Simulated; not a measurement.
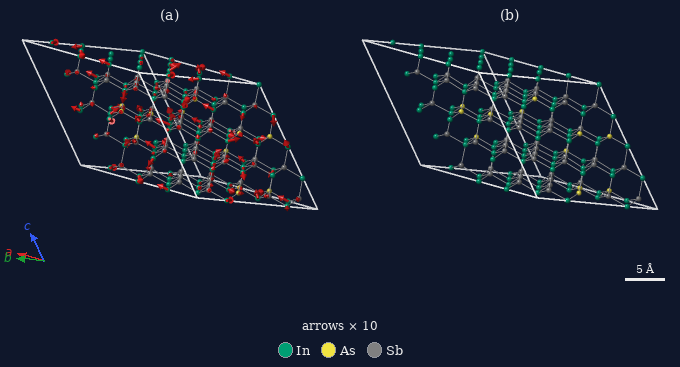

The structure of crystalline In₆₄As₁₂Sb₅₂ (a generated structure, set up in P1) before (left) and after (right) a relaxation, at one scale. The red arrows give the displacements, 10 times their true length.

A ball-and-stick model of the cell of the calculation (origin shifted), seen from a free direction.

Level of theory: DFT, PBEsol, PAW, plane waves. Settings: plane-wave cutoff 420 eV; k-point mesh 1 × 1 × 1; mesh shifted by (0.5, 0.5, 0.5); no spin polarisation; cell relaxed at fixed shape; force threshold 0.03 eV/Å; at most 80 steps.

Q: Describe what moved and what it gained.

A: The atom that moves furthest is an In atom (0.21 Å along [2 2 1]). Largest moves by element: In 0.21 Å, Sb 0.10 Å, As 0.09 Å. The cell doesn't change. Some distances before and after: As–In 2.859 → 2.668 Å, As–In 2.831 → 2.670 Å, As–In 2.812 → 2.656 Å, As–In 2.837 → 2.685 Å. Bond angles that change, for instance: In–Sb–In 108.1° → 114.6°, In–Sb–In 108.6° → 114.7°, Sb–In–Sb 111.1° → 105.5°. The space group stays P1 (No. 1). Over 4 geometry steps the energy falls by 2.978 eV per cell of the calculation. The largest force component goes from 1.2 to 0.015 eV/Å. Pressure: 0.27 GPa at the start and 0.00 GPa at the end.

Run time: the run behind this (128 atoms in its input) took 24 s of wall time on one NVIDIA GB300 GPU, with 8 threads of Arm Neoverse V2. The command was `dft run in.yaml --threads 8 --pin off --max-ram 118750MiB --runs-dir r --events-out ev --progress --plain --backend cuda --devices 0,`. The host was shared with other jobs. The program was a development build.
